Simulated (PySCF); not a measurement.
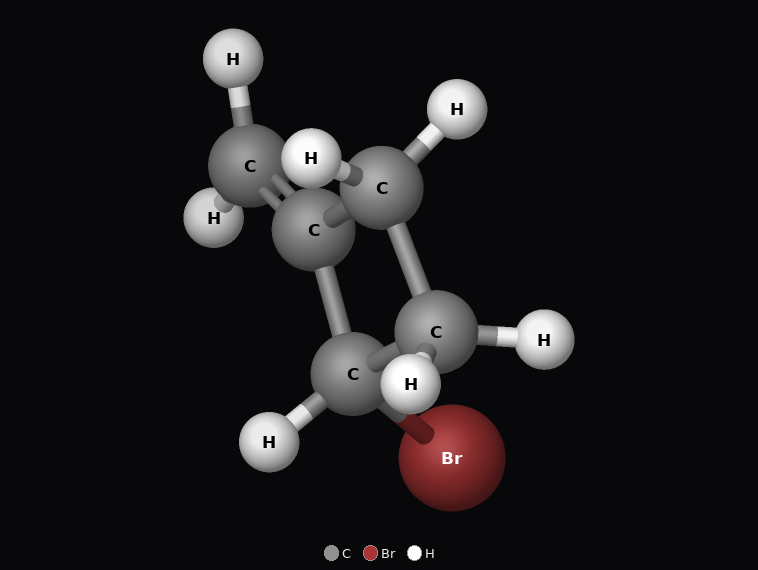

The geometry was computed by an optimisation with GFN2-xTB. No frequency run is at hand to confirm it as a minimum. Properties computed with B3LYP/pcJ-1 (pcSseg-1 on Br), gas phase (PySCF 2.14.0).

What does the calculation give?

The species is C5H7Br (`C=C1CC[C@@H]1Br`).
- dipole moment: 2.16 D
- HOMO energy (Kohn–Sham orbital): −7.13 eV
- LUMO energy (Kohn–Sham orbital): −1.01 eV
- HOMO–LUMO gap: 6.12 eV

The geometry is semi-empirical. Around Br such bond lengths and angles can be off by a tenth of an ångström or more and by several degrees, and values that hang on the shape move with them.

Timing: the PySCF run behind this (13 atoms in its input) needed 82 s (wall time) on one thread of Arm Neoverse N1, with a peak memory of 0.99 GiB. The host was shared with other jobs, which can slow a run.
